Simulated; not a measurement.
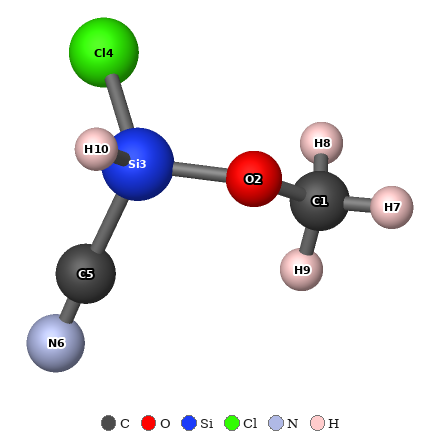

The system is C₂H₄ClNOSi, SMILES CO[SiH](Cl)C#N; the picture shows the reference structure. Coordinates scanned: (1) angle H7–C1–H9; (2) angle H8–C1–O2. Nothing is relaxed (all other coordinates rigid). Grid: 9 × 9 points. Points are written as (first, second). All energies are given in kJ/mol relative to the lowest grid point. All numbers below come from RKS PBE0-D4/def2-SVP.

Its coordinates:

```yaml
atoms:
  - { symbol: C, position_ang: [-0.3712, -1.1870, 0.9973] }
  - { symbol: O, position_ang: [0.7599, -0.6227, 0.3726] }
  - { symbol: Si, position_ang: [0.7721, 0.4553, -0.8544] }
  - { symbol: Cl, position_ang: [-0.1345, -0.2867, -2.5404] }
  - { symbol: C, position_ang: [-0.2356, 1.9362, -0.3554] }
  - { symbol: N, position_ang: [-0.8664, 2.8455, -0.0090] }
  - { symbol: H, position_ang: [-0.0226, -1.8523, 1.7991] }
  - { symbol: H, position_ang: [-0.9677, -1.7776, 0.2826] }
  - { symbol: H, position_ang: [-1.0160, -0.4090, 1.4402] }
  - { symbol: H, position_ang: [2.1651, 0.8469, -1.1299] }
```

Range: angle H7–C1–H9 from 73.6 to 143.6°; angle H8–C1–O2 from 86.2 to 136.2°.

Question: Predict the map.

Answer: The lowest grid point is at (108.6°, 111.2°). No other kind of well shows on this grid. The highest grid point, (73.6°, 86.2°), lies 192 kJ/mol above the lowest. Round the minimum the two coordinates are weakly coupled (coupling 0.11 in units of the two stiffnesses).

| angle H8–C1–O2 ↓, angle H7–C1–H9 → | 73.6 | 82.4 | 91.1 | 99.9 | 108.6 | 117.4 | 126.1 | 134.9 | 143.6 |
| --- | --- | --- | --- | --- | --- | --- | --- | --- | --- |
| 136.2 | 143 | 104 | 78 | 64 | 62 | 72 | 95 | 130 | 177 |
| 129.9 | 122 | 81 | 53 | 38 | 35 | 44 | 66 | 101 | 148 |
| 123.7 | 108 | 66 | 37 | 20 | 16 | 24 | 46 | 80 | 126 |
| 117.4 | 101 | 58 | 27 | 9 | 4 | 12 | 32 | 65 | 111 |
| 111.2 | 103 | 58 | 26 | 6 | 0 | 7 | 26 | 59 | 104 |
| 104.9 | 112 | 66 | 32 | 12 | 4 | 10 | 28 | 60 | 105 |
| 98.7 | 130 | 82 | 47 | 26 | 17 | 21 | 39 | 70 | 114 |
| 92.4 | 156 | 108 | 72 | 49 | 39 | 43 | 59 | 89 | 133 |
| 86.2 | 192 | 142 | 105 | 81 | 71 | 73 | 89 | 119 | 161 |

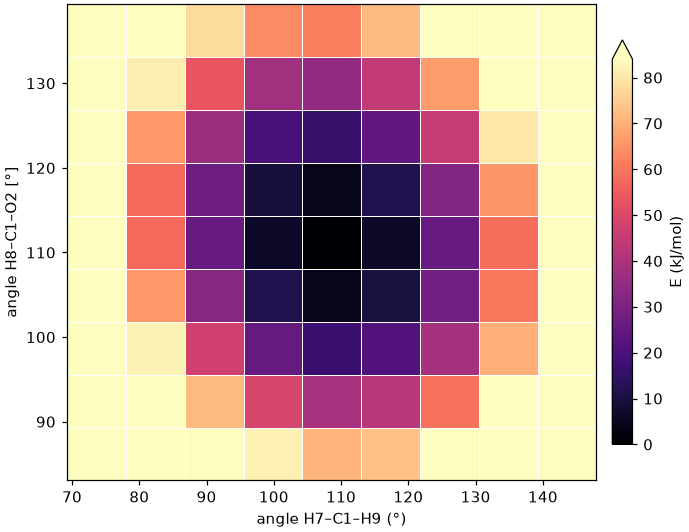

In the figure: one coloured cell a grid point, one colour for all values above the top of the scale.

Each point was launched as `dft run input.yaml --threads 1 --pin off --max-ram 2560MiB --backend cpu --events-out ev --progress --plain --runs-dir out`. The whole map (81 points run) took 9.2 min on 1 thread of Arm Neoverse V1 (shared host).
